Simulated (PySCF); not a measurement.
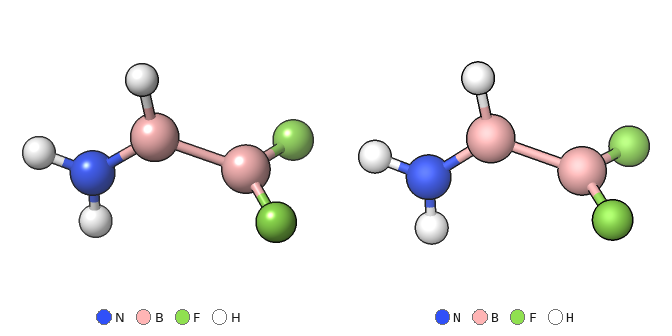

Both panels show the same species.

Computed geometry: PBE0-D3(BJ)/def2-SVP optimisation. No frequency run is at hand to confirm it as a minimum.

> Give the formula.

B2F2H3N, 8 atoms: 2 boron, 2 fluorine, 3 hydrogen and 1 nitrogen.

> Does it have rings?

It has no ring.

Run time: the PBE0-D3(BJ)/def2-SVP geometry optimisation behind this needed 16 s of wall time on one thread of Arm Neoverse V2. Shared host.
